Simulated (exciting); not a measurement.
# Core excitons at the In L₃ edge of In2O3

Wanted: the near-edge spectrum and the bound core excitons at the In L₃ edge of In2O3.

Program: exciting sodium. Level of theory: X-ray absorption, core-level Bethe-Salpeter equation, exchange and statically screened direct term, Tamm-Dancoff, all-electron LAPW+lo LDA. Results are calculated unless marked as measured.

**1. The structure**

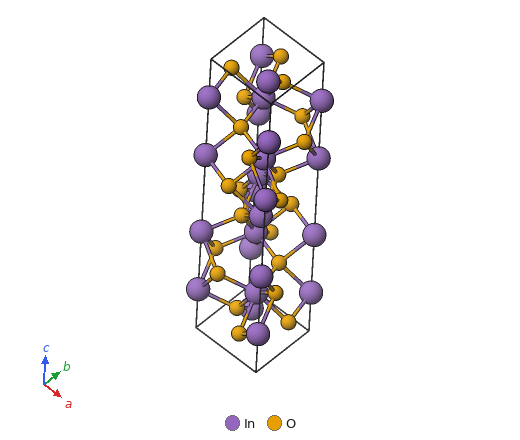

The cell as given, from a free direction (indium purple, oxygen orange). This picture shows the conventional cell, with its axes. Some periodic images of atoms are drawn too.

Structure file:

```cif
data_structure
_symmetry_space_group_name_H-M 'P 1'
_symmetry_Int_Tables_number 1
_cell_length_a 5.7818
_cell_length_b 5.7818
_cell_length_c 5.7818
_cell_angle_alpha 56.655
_cell_angle_beta 56.655
_cell_angle_gamma 56.655
_cell_volume 126.11
loop_
_atom_site_label
_atom_site_type_symbol
_atom_site_fract_x
_atom_site_fract_y
_atom_site_fract_z
_atom_site_occupancy
In1 In 0.85731 0.85731 0.85731 1
In2 In 0.64269 0.64269 0.64269 1
In3 In 0.14269 0.14269 0.14269 1
In4 In 0.35731 0.35731 0.35731 1
O5 O 0.04800 0.75000 0.45200 1
O6 O 0.75000 0.45200 0.04800 1
O7 O 0.45200 0.04800 0.75000 1
O8 O 0.95200 0.25000 0.54800 1
O9 O 0.25000 0.54800 0.95200 1
O10 O 0.54800 0.95200 0.25000 1
```

Differences between curves are given as r.m.s. difference over r.m.s. height.

**2. The self-consistent potential**

The species files are the program's own, with muffin-tin radii set in the input.

Input file input.xml:

```
<input>
  <title>In2O3</title>
  <structure speciespath="." autormt="false" epslat="1.0e-5">
    <crystal>
      <basevect>5.1844636220 2.9932514677 9.1399753545</basevect>
      <basevect>-5.1844636220 2.9932514677 9.1399753545</basevect>
      <basevect>0.0000000000 -5.9865029354 9.1399753545</basevect>
    </crystal>
    <species speciesfile="In.xml" rmt="2.240">
      <atom coord="0.8573100000 0.8573100000 0.8573100000"/>
      <atom coord="0.6426900000 0.6426900000 0.6426900000"/>
      <atom coord="0.1426900000 0.1426900000 0.1426900000"/>
      <atom coord="0.3573100000 0.3573100000 0.3573100000"/>
    </species>
    <species speciesfile="O.xml" rmt="1.639">
      <atom coord="0.0480000000 0.7500000000 0.4520000000"/>
      <atom coord="0.7500000000 0.4520000000 0.0480000000"/>
      <atom coord="0.4520000000 0.0480000000 0.7500000000"/>
      <atom coord="0.9520000000 0.2500000000 0.5480000000"/>
      <atom coord="0.2500000000 0.5480000000 0.9520000000"/>
      <atom coord="0.5480000000 0.9520000000 0.2500000000"/>
    </species>
  </structure>
  <groundstate do="fromscratch" xctype="LDA_PW" ngridk="3 3 3" rgkmax="6.5" gmaxvr="14" nempty="8" swidth="0.001" maxscl="100" epsengy="1e-5"/>
</input>
```

Launch:

```console
> OMP_NUM_THREADS=1 mpirun -n 2 exciting
```

The log of the run:

```text
EXCITING SODIUM started
********************************************************************************
* Ground-state run starting from atomic densities                              *
********************************************************************************
+ Starting initialization                                                      +
 Lattice vectors (cartesian) :
      5.1844636220      2.9932514677      9.1399753545
     -5.1844636220      2.9932514677      9.1399753545
      0.0000000000     -5.9865029354      9.1399753545
 Reciprocal lattice vectors (cartesian) :
      0.6059629082      0.3498528481      0.2291466904
     -0.6059629082      0.3498528481      0.2291466904
     -0.0000000000     -0.6997056963      0.2291466904
 Unit cell volume                           :     851.0269447302
 Brillouin zone volume                      :       0.2914716332
 Species :    1 (In)
     parameters loaded from                 :    In.xml
     name                                   :    indium
     nuclear charge                         :     -49.00000000
     electronic charge                      :      49.00000000
     atomic mass                            :  209300.41010000
     muffin-tin radius                      :       2.24000000
     # of radial points in muffin-tin       :     400
     atomic positions (lattice) :
       1 :   0.00000000  0.00000000  0.00000000
       2 :   0.78538000  0.78538000  0.78538000
       3 :   0.28538000  0.28538000  0.28538000
       4 :   0.50000000  0.50000000  0.50000000
 Species :    2 (O)
     parameters loaded from                 :    O.xml
     name                                   :    oxygen
     nuclear charge                         :      -8.00000000
     electronic charge                      :       8.00000000
     atomic mass                            :   29165.12203000
     muffin-tin radius                      :       1.63900000
     # of radial points in muffin-tin       :     250
     atomic positions (lattice) :
       1 :   0.19069000  0.89269000  0.59469000
       2 :   0.89269000  0.59469000  0.19069000
       3 :   0.59469000  0.19069000  0.89269000
       4 :   0.09469000  0.39269000  0.69069000
       5 :   0.39269000  0.69069000  0.09469000
       6 :   0.69069000  0.09469000  0.39269000
 Total number of atoms per unit cell        :      10
 Spin treatment                             :    spin-unpolarised
 Number of Bravais lattice symmetries       :      12
 Number of crystal symmetries               :      12
 k-point grid                               :       3    3    3
 Total number of k-points                   :       6
 k-point set is reduced with crystal symmetries
 R^MT_min * |G+k|_max (rgkmax)              :       6.50000000
 Species with R^MT_min                      :       2 (O)
 Maximum |G+k| for APW functions            :       3.96583282
 Maximum |G| for potential and density      :      14.00000000
 G-vector grid sizes                        :      50    50    50
 Total number of G-vectors                  :   39455
 Maximum angular momentum used for
     APW functions                          :       8
     computing H and O matrix elements      :       8
     potential and density                  :       8
     inner part of muffin-tin               :       2
 Total nuclear charge                       :    -244.00000000
 Total electronic charge                    :     244.00000000
 Total core charge                          :     132.00000000
 Total valence charge                       :     112.00000000
 Number of empty states                     :       8
 Total number of valence states             :      65
 Maximum Hamiltonian size                   :    1019
 Maximum number of plane-waves              :     927
 Total number of local-orbitals             :      92
 Exchange-correlation type                  :       3
     Perdew-Wang, Phys. Rev. B 45, 13244 (1992)
 Smearing scheme                            :    Gaussian
 Smearing width                             :       0.00100000
 Using multisecant Broyden potential mixing
+ Ending initialization                                                        +
********************************************************************************
* Groundstate module started                                                   *
********************************************************************************
 Output level for this task is set to normal
+ Self-consistent loop started                                                 +
 Density and potential initialised from atomic data
+ SCF iteration number :    1                                                  +
 Total energy                               :    -23943.63236404
 _______________________________________________________________
 Fermi energy                               :         0.14379560
 Kinetic energy                             :     25160.60880052
 Coulomb energy                             :    -48435.03665206
 Exchange energy                            :      -646.99179117
 Correlation energy                         :       -22.21272133
 DOS at Fermi energy (states/Ha/cell)       :         0.00000000
 Electron charges :
     core                                   :       132.00000000
     core leakage                           :         0.00411699
     valence                                :       112.00000000
     interstitial                           :        12.64440223
     charge in muffin-tin spheres :
                  atom     1    In          :        46.21399544
                  atom     2    In          :        46.21399544
                  atom     3    In          :        46.21399544
                  atom     4    In          :        46.21399544
                  atom     5     O          :         7.74993600
                  atom     6     O          :         7.74993600
                  atom     7     O          :         7.74993600
                  atom     8     O          :         7.74993600
                  atom     9     O          :         7.74993600
                  atom    10     O          :         7.74993600
     total charge in muffin-tins            :       231.35559777
     total charge                           :       244.00000000
 Estimated fundamental gap                  :         0.11673361
        valence-band maximum at    1      0.0000  0.0000  0.0000
     conduction-band minimum at    1      0.0000  0.0000  0.0000
[... further iterations ...]
| Convergence targets achieved. Performing final SCF iteration                 +
 Total energy                               :    -23961.41150400
 _______________________________________________________________
 Fermi energy                               :         0.18742641
 Kinetic energy                             :     25141.47160245
 Coulomb energy                             :    -48434.93394381
 Exchange energy                            :      -645.79422153
 Correlation energy                         :       -22.15494111
 DOS at Fermi energy (states/Ha/cell)       :         0.00000000
 Electron charges :
     core                                   :       132.00000000
     core leakage                           :         0.00402394
     valence                                :       112.00000000
     interstitial                           :        14.49575759
     charge in muffin-tin spheres :
                  atom     1    In          :        46.50967080
                  atom     2    In          :        46.50967080
                  atom     3    In          :        46.50967080
                  atom     4    In          :        46.50967080
                  atom     5     O          :         7.24425987
                  atom     6     O          :         7.24425987
                  atom     7     O          :         7.24425987
                  atom     8     O          :         7.24425987
                  atom     9     O          :         7.24425987
                  atom    10     O          :         7.24425987
     total charge in muffin-tins            :       229.50424241
     total charge                           :       244.00000000
 Estimated fundamental gap                  :         0.04327706
        valence-band maximum at    2      0.3333  0.0000  0.0000
     conduction-band minimum at    1      0.0000  0.0000  0.0000
+ Self-consistent loop stopped                                                 +
 STATE.OUT is written
********************************************************************************
* Groundstate module stopped                                                   *
********************************************************************************
 Total time spent (seconds)                 :       150.84
| EXCITING SODIUM stopped                                                      =
```

The job ended after 2.5 min (2 MPI ranks of Arm Neoverse V1, shared host).

The mesh shows a gap of 1.18 eV. Core levels (Dirac, from the valence top):

| atom | level | energy (eV) |
| --- | --- | --- |
| In | 2s1/2 | -4140.8 |
| In | 2p1/2 | -3863.3 |
| In | 2p3/2 | -3652.7 |
| In | 3s1/2 | -779.5 |
| In | 3p1/2 | -667.4 |
| In | 3p3/2 | -629.3 |
| In | 3d3/2 | -430.2 |
| In | 3d5/2 | -422.4 |
| In | 4s1/2 | -112.3 |
| O | 1s1/2 | -500.1 |

**3. A richer basis for the empty states**

Each species file gets more local orbitals, built from u and its energy derivative at 0.15 Ha and u at 0.9 Ha.

input.xml is that of step 2.

Input file SPECIES.xml, added lines:

```
<lo l="L">  <!-- L = 0, 1, 2 -->
  <wf matchingOrder="0" trialEnergy="0.1500" searchE="false"/>
  <wf matchingOrder="1" trialEnergy="0.1500" searchE="false"/>
  <wf matchingOrder="0" trialEnergy="0.9000" searchE="false"/>
</lo>
```

Launch:

```console
> OMP_NUM_THREADS=1 mpirun -n 2 exciting
```

The log of the run:

```text
EXCITING SODIUM started
********************************************************************************
* Ground-state run starting from atomic densities                              *
********************************************************************************
+ Starting initialization                                                      +
[... lattice and species ...]
 Spin treatment                             :    spin-unpolarised
 Number of Bravais lattice symmetries       :      12
[...]
valence-band maximum at    2      0.3333  0.0000  0.0000
     conduction-band minimum at    1      0.0000  0.0000  0.0000
+ Self-consistent loop stopped                                                 +
 STATE.OUT is written
********************************************************************************
* Groundstate module stopped                                                   *
********************************************************************************
 Total time spent (seconds)                 :       155.51
| EXCITING SODIUM stopped                                                      =
[key lines of the parts left out:]
Total energy                               :    -23961.41328080
Fermi energy                               :         0.18774150
```

Run time: 2.6 min. Hardware: 2 MPI ranks.

Against the first ground state the total energy moves by -5 meV an atom and the gap by -0.01 eV.

[end of part 1 of 2]

[Banner, clock and machine lines of the logs are left out without a mark of their own.]

[Logs are printed without paths, hosts, clocks, repeated set-up lines and the standing remarks that a program may print on its own settings, such as how far it seeks lower states.]

[Hosts, paths, dates, database ids (printed as entryN), source tags and the programs' standing remarks are cut or masked in the printed files.]
